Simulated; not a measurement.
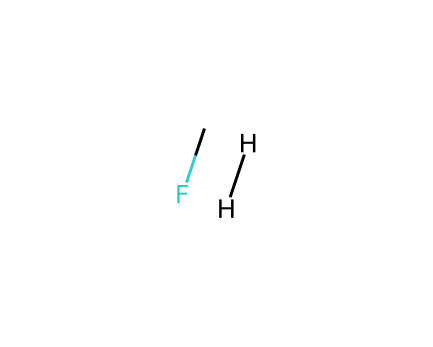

(Drawn from a calculation with the program.)

Skeletal drawing of a molecule.

Transcribe the drawing into SMILES.

CF.[H][H]

Give the formula, hydrogens included.

CH5F.

The run behind this (7 atoms in its input) took 16 s of wall time on 2 threads (processor not recorded). The program was a development build.
